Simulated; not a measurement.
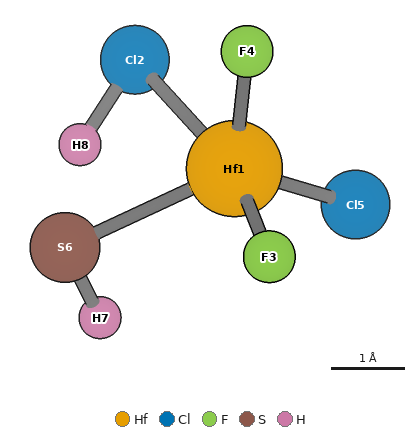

The starting structure (ball-and-stick view, seen at a tilt; atoms are numbered from 1 in the order of the input). Sticks mark near contacts. Bond lengths as drawn: Cl–H 1.46 Å, Cl–Hf 2.36 to 2.77 Å, F–Hf 1.90 Å, Hf–S 2.61 Å and H–S 1.36 Å.

## HfH2SCl2F2: molecular dynamics (part 1 of 4)

- system: HfH2SCl2F2
- method: RKS B3LYP/def2-SVP

It belongs to a series of runs on one base structure; here: dynamics from the highest image of the converged band. Figures and captions count atoms from 1; the log counts them from 0 in places.

## The input
```yaml
crystal:
  periodic: [false, false, false]
  atoms:
    - { symbol: Hf, position_ang: [0.130658, -0.414195, -0.084691] }
    - { symbol: Cl, position_ang: [-0.973069, -0.543259, 2.457896] }
    - { symbol: F, position_ang: [1.282246, -0.534987, -1.592528] }
    - { symbol: F, position_ang: [0.208699, 1.467888, 0.187197] }
    - { symbol: Cl, position_ang: [-1.846425, -1.291425, -1.024237] }
    - { symbol: S, position_ang: [1.599371, -2.025011, 1.352794] }
    - { symbol: H, position_ang: [1.041663, -3.140234, 0.816178] }
    - { symbol: H, position_ang: [0.171856, -1.438578, 2.317694] }
basis:
  gaussian: { orbitals: def2-SVP }
hamiltonian:
  xc: b3lyp
md:
  timestep: 0.5
  n_steps: 200
  ensemble: nve
  temperature: 300.0
  initial_velocities: maxwell_boltzmann
  seed: 10245
```

Machine: 4 threads of Arm Neoverse N1, 24 GiB of memory available, shared host.

Command:
```bash
dft run input.yaml --threads 4 --pin off --max-ram 5120MiB --backend cpu --events-out ev --progress --plain --runs-dir out
```

## What the program printed
```
Engine: dft, aarch64-unknown-linux-gnu
Functional definition: B3LYP
  parameter a0 = 0.2
  parameter ax = 0.72
  parameter ac = 0.81
  exchange = (1 - a0 - ax)*slater_x + ax*b88_x + a0*exact_x
  correlation = (1 - ac)*vwn_rpa_c + ac*lyp_c
1244 factors; integrals over basis functions are off by at most 3.7e-4 eV
mean field evaluation 1: about -42643.1313 eV, gradient 5.4e1 eV
mean field evaluation 2: about -42603.9485 eV, gradient 1.7e2 eV
mean field evaluation 4: about -42648.2682 eV, gradient 4.8e0 eV
mean field evaluation 8: about -42648.3502 eV, gradient 4.0e-1 eV
mean field evaluation 16: about -42648.3506 eV, gradient 3.7e-5 eV
mean field -42648.35056120 eV, -1567.2979750339 hartree, gradient 3.7e-5 eV, S^2 0.000000; 0 other end points of the search recorded, 0 dependent functions left out
the calculation of the forces begins
reference -42648.35089451 eV, -1567.2979872827 hartree; 41, 41 occupied and 83, 83 virtual orbitals, 1244 factors
md step     0: t =     0.00 fs  T =   300.0 K  F+E_penalty+E_count = -42648.35056120 eV  E_kin = 0.232668 eV  conserved = -42648.11789321 eV  (29 SCF iters)
these checks for a lower state are left out or cut short: starts, cluster_reference, orbital_swaps, neighbouring_geometries, increment
1244 factors; integrals over basis functions are off by at most 3.6e-4 eV
mean field -42648.34929095 eV, -1567.2979283531 hartree, gradient 1.0e-5 eV, S^2 0.000000; 0 other end points of the search recorded, 0 dependent functions left out
the calculation of the forces begins
reference -42648.34962417 eV, -1567.2979405988 hartree; 41, 41 occupied and 83, 83 virtual orbitals, 1244 factors
md step     1: t =     0.50 fs  T =   298.4 K  F+E_penalty+E_count = -42648.34929095 eV  E_kin = 0.231407 eV  conserved = -42648.11788434 eV  (33 SCF iters)
[... from here on the SCF iterations and repeated set-up lines of each step are left out, up to the last step ...]
md step     2: t =     1.00 fs  T =   293.8 K  F+E_penalty+E_count = -42648.34574551 eV  E_kin = 0.227882 eV  conserved = -42648.11786320 eV  (33 SCF iters)
md step     3: t =     1.50 fs  T =   286.8 K  F+E_penalty+E_count = -42648.34025112 eV  E_kin = 0.222416 eV  conserved = -42648.11783466 eV  (33 SCF iters)
md step     4: t =     2.00 fs  T =   277.8 K  F+E_penalty+E_count = -42648.33325332 eV  E_kin = 0.215448 eV  conserved = -42648.11780517 eV  (33 SCF iters)
md step     5: t =     2.50 fs  T =   267.5 K  F+E_penalty+E_count = -42648.32521650 eV  E_kin = 0.207436 eV  conserved = -42648.11778077 eV  (33 SCF iters)
md step     6: t =     3.00 fs  T =   256.3 K  F+E_penalty+E_count = -42648.31652790 eV  E_kin = 0.198762 eV  conserved = -42648.11776565 eV  (33 SCF iters)
md step     7: t =     3.50 fs  T =   244.6 K  F+E_penalty+E_count = -42648.30743486 eV  E_kin = 0.189675 eV  conserved = -42648.11776022 eV  (33 SCF iters)
md step     8: t =     4.00 fs  T =   232.4 K  F+E_penalty+E_count = -42648.29803668 eV  E_kin = 0.180275 eV  conserved = -42648.11776155 eV  (33 SCF iters)
md step     9: t =     4.50 fs  T =   219.9 K  F+E_penalty+E_count = -42648.28832988 eV  E_kin = 0.170565 eV  conserved = -42648.11776462 eV  (33 SCF iters)
md step    10: t =     5.00 fs  T =   207.0 K  F+E_penalty+E_count = -42648.27828687 eV  E_kin = 0.160523 eV  conserved = -42648.11776379 eV  (33 SCF iters)
md step    11: t =     5.50 fs  T =   193.6 K  F+E_penalty+E_count = -42648.26794021 eV  E_kin = 0.150185 eV  conserved = -42648.11775509 eV  (33 SCF iters)
md step    12: t =     6.00 fs  T =   180.1 K  F+E_penalty+E_count = -42648.25744257 eV  E_kin = 0.139705 eV  conserved = -42648.11773711 eV  (33 SCF iters)
md step    13: t =     6.50 fs  T =   166.8 K  F+E_penalty+E_count = -42648.24708747 eV  E_kin = 0.129376 eV  conserved = -42648.11771156 eV  (33 SCF iters)
md step    14: t =     7.00 fs  T =   154.2 K  F+E_penalty+E_count = -42648.23728660 eV  E_kin = 0.119605 eV  conserved = -42648.11768196 eV  (33 SCF iters)
md step    15: t =     7.50 fs  T =   142.9 K  F+E_penalty+E_count = -42648.22851558 eV  E_kin = 0.110863 eV  conserved = -42648.11765275 eV  (33 SCF iters)
md step    16: t =     8.00 fs  T =   133.6 K  F+E_penalty+E_count = -42648.22124265 eV  E_kin = 0.103614 eV  conserved = -42648.11762849 eV  (33 SCF iters)
md step    17: t =     8.50 fs  T =   126.7 K  F+E_penalty+E_count = -42648.21585619 eV  E_kin = 0.098243 eV  conserved = -42648.11761297 eV  (30 SCF iters)
md step    18: t =     9.00 fs  T =   122.5 K  F+E_penalty+E_count = -42648.21260471 eV  E_kin = 0.094996 eV  conserved = -42648.11760858 eV  (33 SCF iters)
md step    19: t =     9.50 fs  T =   121.1 K  F+E_penalty+E_count = -42648.21155838 eV  E_kin = 0.093942 eV  conserved = -42648.11761609 eV  (33 SCF iters)
md step    20: t =    10.00 fs  T =   122.4 K  F+E_penalty+E_count = -42648.21259722 eV  E_kin = 0.094963 eV  conserved = -42648.11763449 eV  (33 SCF iters)
md step    21: t =    10.50 fs  T =   126.1 K  F+E_penalty+E_count = -42648.21542770 eV  E_kin = 0.097767 eV  conserved = -42648.11766110 eV  (32 SCF iters)
md step    22: t =    11.00 fs  T =   131.4 K  F+E_penalty+E_count = -42648.21962634 eV  E_kin = 0.101934 eV  conserved = -42648.11769190 eV  (33 SCF iters)
md step    23: t =    11.50 fs  T =   137.9 K  F+E_penalty+E_count = -42648.22470505 eV  E_kin = 0.106983 eV  conserved = -42648.11772193 eV  (33 SCF iters)
md step    24: t =    12.00 fs  T =   145.0 K  F+E_penalty+E_count = -42648.23018968 eV  E_kin = 0.112443 eV  conserved = -42648.11774629 eV  (33 SCF iters)
md step    25: t =    12.50 fs  T =   152.1 K  F+E_penalty+E_count = -42648.23569739 eV  E_kin = 0.117936 eV  conserved = -42648.11776115 eV  (33 SCF iters)
md step    26: t =    13.00 fs  T =   158.9 K  F+E_penalty+E_count = -42648.24099622 eV  E_kin = 0.123231 eV  conserved = -42648.11776485 eV  (33 SCF iters)
md step    27: t =    13.50 fs  T =   165.4 K  F+E_penalty+E_count = -42648.24602948 eV  E_kin = 0.128271 eV  conserved = -42648.11775869 eV  (33 SCF iters)
md step    28: t =    14.00 fs  T =   171.7 K  F+E_penalty+E_count = -42648.25089368 eV  E_kin = 0.133146 eV  conserved = -42648.11774721 eV  (33 SCF iters)
md step    29: t =    14.50 fs  T =   178.0 K  F+E_penalty+E_count = -42648.25576888 eV  E_kin = 0.138033 eV  conserved = -42648.11773634 eV  (33 SCF iters)
md step    30: t =    15.00 fs  T =   184.5 K  F+E_penalty+E_count = -42648.26082119 eV  E_kin = 0.143088 eV  conserved = -42648.11773273 eV  (33 SCF iters)
md step    31: t =    15.50 fs  T =   191.3 K  F+E_penalty+E_count = -42648.26610255 eV  E_kin = 0.148362 eV  conserved = -42648.11774063 eV  (33 SCF iters)
md step    32: t =    16.00 fs  T =   198.2 K  F+E_penalty+E_count = -42648.27148532 eV  E_kin = 0.153725 eV  conserved = -42648.11776057 eV  (33 SCF iters)
md step    33: t =    16.50 fs  T =   204.8 K  F+E_penalty+E_count = -42648.27665455 eV  E_kin = 0.158865 eV  conserved = -42648.11778909 eV  (33 SCF iters)
md step    34: t =    17.00 fs  T =   210.6 K  F+E_penalty+E_count = -42648.28116184 eV  E_kin = 0.163342 eV  conserved = -42648.11781951 eV  (33 SCF iters)
md step    35: t =    17.50 fs  T =   214.9 K  F+E_penalty+E_count = -42648.28452514 eV  E_kin = 0.166680 eV  conserved = -42648.11784533 eV  (33 SCF iters)
md step    36: t =    18.00 fs  T =   217.2 K  F+E_penalty+E_count = -42648.28633745 eV  E_kin = 0.168477 eV  conserved = -42648.11786056 eV  (30 SCF iters)
md step    37: t =    18.50 fs  T =   217.3 K  F+E_penalty+E_count = -42648.28635777 eV  E_kin = 0.168495 eV  conserved = -42648.11786227 eV  (33 SCF iters)
md step    38: t =    19.00 fs  T =   215.0 K  F+E_penalty+E_count = -42648.28455786 eV  E_kin = 0.166707 eV  conserved = -42648.11785079 eV  (33 SCF iters)
md step    39: t =    19.50 fs  T =   210.5 K  F+E_penalty+E_count = -42648.28111998 eV  E_kin = 0.163291 eV  conserved = -42648.11782881 eV  (33 SCF iters)
md step    40: t =    20.00 fs  T =   204.5 K  F+E_penalty+E_count = -42648.27639400 eV  E_kin = 0.158593 eV  conserved = -42648.11780072 eV  (33 SCF iters)
md step    41: t =    20.50 fs  T =   197.4 K  F+E_penalty+E_count = -42648.27082862 eV  E_kin = 0.153057 eV  conserved = -42648.11777132 eV  (33 SCF iters)
md step    42: t =    21.00 fs  T =   189.7 K  F+E_penalty+E_count = -42648.26489469 eV  E_kin = 0.147150 eV  conserved = -42648.11774493 eV  (33 SCF iters)
md step    43: t =    21.50 fs  T =   182.2 K  F+E_penalty+E_count = -42648.25901583 eV  E_kin = 0.141291 eV  conserved = -42648.11772474 eV  (33 SCF iters)
md step    44: t =    22.00 fs  T =   175.1 K  F+E_penalty+E_count = -42648.25351695 eV  E_kin = 0.135805 eV  conserved = -42648.11771241 eV  (33 SCF iters)
md step    45: t =    22.50 fs  T =   168.8 K  F+E_penalty+E_count = -42648.24859730 eV  E_kin = 0.130889 eV  conserved = -42648.11770793 eV  (33 SCF iters)
md step    46: t =    23.00 fs  T =   163.3 K  F+E_penalty+E_count = -42648.24433095 eV  E_kin = 0.126621 eV  conserved = -42648.11770961 eV  (33 SCF iters)
md step    47: t =    23.50 fs  T =   158.6 K  F+E_penalty+E_count = -42648.24069395 eV  E_kin = 0.122980 eV  conserved = -42648.11771437 eV  (33 SCF iters)
md step    48: t =    24.00 fs  T =   154.6 K  F+E_penalty+E_count = -42648.23761408 eV  E_kin = 0.119896 eV  conserved = -42648.11771820 eV  (33 SCF iters)
md step    49: t =    24.50 fs  T =   151.3 K  F+E_penalty+E_count = -42648.23503499 eV  E_kin = 0.117318 eV  conserved = -42648.11771697 eV  (33 SCF iters)
md step    50: t =    25.00 fs  T =   148.6 K  F+E_penalty+E_count = -42648.23298162 eV  E_kin = 0.115274 eV  conserved = -42648.11770761 eV  (33 SCF iters)
md step    51: t =    25.50 fs  T =   146.9 K  F+E_penalty+E_count = -42648.23160928 eV  E_kin = 0.113921 eV  conserved = -42648.11768866 eV  (33 SCF iters)
md step    52: t =    26.00 fs  T =   146.4 K  F+E_penalty+E_count = -42648.23122066 eV  E_kin = 0.113559 eV  conserved = -42648.11766186 eV  (33 SCF iters)
md step    53: t =    26.50 fs  T =   147.8 K  F+E_penalty+E_count = -42648.23223638 eV  E_kin = 0.114604 eV  conserved = -42648.11763282 eV  (33 SCF iters)
md step    54: t =    27.00 fs  T =   151.5 K  F+E_penalty+E_count = -42648.23511537 eV  E_kin = 0.117507 eV  conserved = -42648.11760798 eV  (34 SCF iters)
md step    55: t =    27.50 fs  T =   158.1 K  F+E_penalty+E_count = -42648.24024676 eV  E_kin = 0.122652 eV  conserved = -42648.11759500 eV  (30 SCF iters)
md step    56: t =    28.00 fs  T =   167.9 K  F+E_penalty+E_count = -42648.24783506 eV  E_kin = 0.130236 eV  conserved = -42648.11759919 eV  (34 SCF iters)
md step    57: t =    28.50 fs  T =   180.8 K  F+E_penalty+E_count = -42648.25781923 eV  E_kin = 0.140197 eV  conserved = -42648.11762209 eV  (34 SCF iters)
md step    58: t =    29.00 fs  T =   196.2 K  F+E_penalty+E_count = -42648.26985063 eV  E_kin = 0.152190 eV  conserved = -42648.11766108 eV  (33 SCF iters)
md step    59: t =    29.50 fs  T =   213.6 K  F+E_penalty+E_count = -42648.28333660 eV  E_kin = 0.165627 eV  conserved = -42648.11770986 eV  (34 SCF iters)
md step    60: t =    30.00 fs  T =   231.8 K  F+E_penalty+E_count = -42648.29753540 eV  E_kin = 0.179773 eV  conserved = -42648.11776201 eV  (34 SCF iters)
md step    61: t =    30.50 fs  T =   250.0 K  F+E_penalty+E_count = -42648.31166506 eV  E_kin = 0.193853 eV  conserved = -42648.11781177 eV  (34 SCF iters)
md step    62: t =    31.00 fs  T =   267.1 K  F+E_penalty+E_count = -42648.32499603 eV  E_kin = 0.207141 eV  conserved = -42648.11785552 eV  (34 SCF iters)
md step    63: t =    31.50 fs  T =   282.4 K  F+E_penalty+E_count = -42648.33690455 eV  E_kin = 0.219011 eV  conserved = -42648.11789341 eV  (34 SCF iters)
md step    64: t =    32.00 fs  T =   295.2 K  F+E_penalty+E_count = -42648.34687903 eV  E_kin = 0.228952 eV  conserved = -42648.11792745 eV  (34 SCF iters)
md step    65: t =    32.50 fs  T =   305.0 K  F+E_penalty+E_count = -42648.35449430 eV  E_kin = 0.236535 eV  conserved = -42648.11795916 eV  (34 SCF iters)
md step    66: t =    33.00 fs  T =   311.2 K  F+E_penalty+E_count = -42648.35938172 eV  E_kin = 0.241392 eV  conserved = -42648.11798983 eV  (34 SCF iters)
md step    67: t =    33.50 fs  T =   313.6 K  F+E_penalty+E_count = -42648.36121561 eV  E_kin = 0.243199 eV  conserved = -42648.11801678 eV  (34 SCF iters)
md step    68: t =    34.00 fs  T =   311.7 K  F+E_penalty+E_count = -42648.35974721 eV  E_kin = 0.241713 eV  conserved = -42648.11803399 eV  (34 SCF iters)
md step    69: t =    34.50 fs  T =   305.4 K  F+E_penalty+E_count = -42648.35489074 eV  E_kin = 0.236858 eV  conserved = -42648.11803236 eV  (34 SCF iters)
md step    70: t =    35.00 fs  T =   295.1 K  F+E_penalty+E_count = -42648.34685112 eV  E_kin = 0.228848 eV  conserved = -42648.11800267 eV  (34 SCF iters)
md step    71: t =    35.50 fs  T =   281.5 K  F+E_penalty+E_count = -42648.33625243 eV  E_kin = 0.218313 eV  conserved = -42648.11793965 eV  (34 SCF iters)
md step    72: t =    36.00 fs  T =   266.1 K  F+E_penalty+E_count = -42648.32420463 eV  E_kin = 0.206358 eV  conserved = -42648.11784666 eV  (34 SCF iters)
md step    73: t =    36.50 fs  T =   250.8 K  F+E_penalty+E_count = -42648.31224184 eV  E_kin = 0.194504 eV  conserved = -42648.11773819 eV  (30 SCF iters)
md step    74: t =    37.00 fs  T =   237.8 K  F+E_penalty+E_count = -42648.30209865 eV  E_kin = 0.184461 eV  conserved = -42648.11763760 eV  (34 SCF iters)
md step    75: t =    37.50 fs  T =   229.2 K  F+E_penalty+E_count = -42648.29535926 eV  E_kin = 0.177789 eV  conserved = -42648.11756994 eV  (34 SCF iters)
md step    76: t =    38.00 fs  T =   226.3 K  F+E_penalty+E_count = -42648.29308711 eV  E_kin = 0.175535 eV  conserved = -42648.11755177 eV  (33 SCF iters)
md step    77: t =    38.50 fs  T =   229.5 K  F+E_penalty+E_count = -42648.29557728 eV  E_kin = 0.177992 eV  conserved = -42648.11758518 eV  (34 SCF iters)
md step    78: t =    39.00 fs  T =   238.1 K  F+E_penalty+E_count = -42648.30232717 eV  E_kin = 0.184670 eV  conserved = -42648.11765709 eV  (34 SCF iters)
md step    79: t =    39.50 fs  T =   250.8 K  F+E_penalty+E_count = -42648.31222886 eV  E_kin = 0.194482 eV  conserved = -42648.11774643 eV  (34 SCF iters)
md step    80: t =    40.00 fs  T =   265.7 K  F+E_penalty+E_count = -42648.32388807 eV  E_kin = 0.206056 eV  conserved = -42648.11783166 eV  (34 SCF iters)
md step    81: t =    40.50 fs  T =   281.2 K  F+E_penalty+E_count = -42648.33594903 eV  E_kin = 0.218051 eV  conserved = -42648.11789800 eV  (34 SCF iters)
md step    82: t =    41.00 fs  T =   295.8 K  F+E_penalty+E_count = -42648.34733038 eV  E_kin = 0.229392 eV  conserved = -42648.11793838 eV  (34 SCF iters)
md step    83: t =    41.50 fs  T =   308.7 K  F+E_penalty+E_count = -42648.35734706 eV  E_kin = 0.239395 eV  conserved = -42648.11795156 eV  (33 SCF iters)
md step    84: t =    42.00 fs  T =   319.5 K  F+E_penalty+E_count = -42648.36573964 eV  E_kin = 0.247799 eV  conserved = -42648.11794016 eV  (34 SCF iters)
md step    85: t =    42.50 fs  T =   328.5 K  F+E_penalty+E_count = -42648.37264534 eV  E_kin = 0.254737 eV  conserved = -42648.11790834 eV  (34 SCF iters)
md step    86: t =    43.00 fs  T =   336.1 K  F+E_penalty+E_count = -42648.37853905 eV  E_kin = 0.260678 eV  conserved = -42648.11786100 eV  (34 SCF iters)
md step    87: t =    43.50 fs  T =   343.4 K  F+E_penalty+E_count = -42648.38415528 eV  E_kin = 0.266351 eV  conserved = -42648.11780423 eV  (34 SCF iters)
md step    88: t =    44.00 fs  T =   351.5 K  F+E_penalty+E_count = -42648.39039050 eV  E_kin = 0.272645 eV  conserved = -42648.11774513 eV  (34 SCF iters)
md step    89: t =    44.50 fs  T =   361.7 K  F+E_penalty+E_count = -42648.39818613 eV  E_kin = 0.280494 eV  conserved = -42648.11769199 eV  (34 SCF iters)
md step    90: t =    45.00 fs  T =   374.9 K  F+E_penalty+E_count = -42648.40839402 eV  E_kin = 0.290740 eV  conserved = -42648.11765372 eV  (34 SCF iters)
md step    91: t =    45.50 fs  T =   392.0 K  F+E_penalty+E_count = -42648.42163197 eV  E_kin = 0.303993 eV  conserved = -42648.11763945 eV  (30 SCF iters)
md step    92: t =    46.00 fs  T =   413.2 K  F+E_penalty+E_count = -42648.43813859 eV  E_kin = 0.320481 eV  conserved = -42648.11765744 eV  (34 SCF iters)
md step    93: t =    46.50 fs  T =   438.3 K  F+E_penalty+E_count = -42648.45764252 eV  E_kin = 0.339928 eV  conserved = -42648.11771488 eV  (34 SCF iters)
md step    94: t =    47.00 fs  T =   466.0 K  F+E_penalty+E_count = -42648.47926103 eV  E_kin = 0.361446 eV  conserved = -42648.11781518 eV  (34 SCF iters)
md step    95: t =    47.50 fs  T =   494.5 K  F+E_penalty+E_count = -42648.50145773 eV  E_kin = 0.383502 eV  conserved = -42648.11795592 eV  (34 SCF iters)
md step    96: t =    48.00 fs  T =   520.9 K  F+E_penalty+E_count = -42648.52209580 eV  E_kin = 0.403970 eV  conserved = -42648.11812621 eV  (34 SCF iters)
md step    97: t =    48.50 fs  T =   542.0 K  F+E_penalty+E_count = -42648.53863238 eV  E_kin = 0.420330 eV  conserved = -42648.11830249 eV  (34 SCF iters)
md step    98: t =    49.00 fs  T =   554.5 K  F+E_penalty+E_count = -42648.54850135 eV  E_kin = 0.430053 eV  conserved = -42648.11844786 eV  (34 SCF iters)
md step    99: t =    49.50 fs  T =   556.0 K  F+E_penalty+E_count = -42648.54969258 eV  E_kin = 0.431177 eV  conserved = -42648.11851577 eV  (34 SCF iters)
md step   100: t =    50.00 fs  T =   545.4 K  F+E_penalty+E_count = -42648.54145717 eV  E_kin = 0.422994 eV  conserved = -42648.11846280 eV  (34 SCF iters)
md step   101: t =    50.50 fs  T =   524.4 K  F+E_penalty+E_count = -42648.52493690 eV  E_kin = 0.406667 eV  conserved = -42648.11827016 eV  (34 SCF iters)
md step   102: t =    51.00 fs  T =   497.0 K  F+E_penalty+E_count = -42648.50339359 eV  E_kin = 0.385427 eV  conserved = -42648.11796661 eV  (34 SCF iters)
md step   103: t =    51.50 fs  T =   469.4 K  F+E_penalty+E_count = -42648.48171506 eV  E_kin = 0.364080 eV  conserved = -42648.11763503 eV  (34 SCF iters)
md step   104: t =    52.00 fs  T =   448.4 K  F+E_penalty+E_count = -42648.46512491 eV  E_kin = 0.347737 eV  conserved = -42648.11738770 eV  (34 SCF iters)
md step   105: t =    52.50 fs  T =   438.6 K  F+E_penalty+E_count = -42648.45748226 eV  E_kin = 0.340168 eV  conserved = -42648.11731395 eV  (34 SCF iters)
md step   106: t =    53.00 fs  T =   441.6 K  F+E_penalty+E_count = -42648.45994213 eV  E_kin = 0.342510 eV  conserved = -42648.11743249 eV  (34 SCF iters)
```

Run time: the B3LYP/def2-SVP dynamics run behind this (8 atoms in its input) took 15 min on 4 threads of Arm Neoverse N1. The machine was shared with other jobs. The program was a development build.
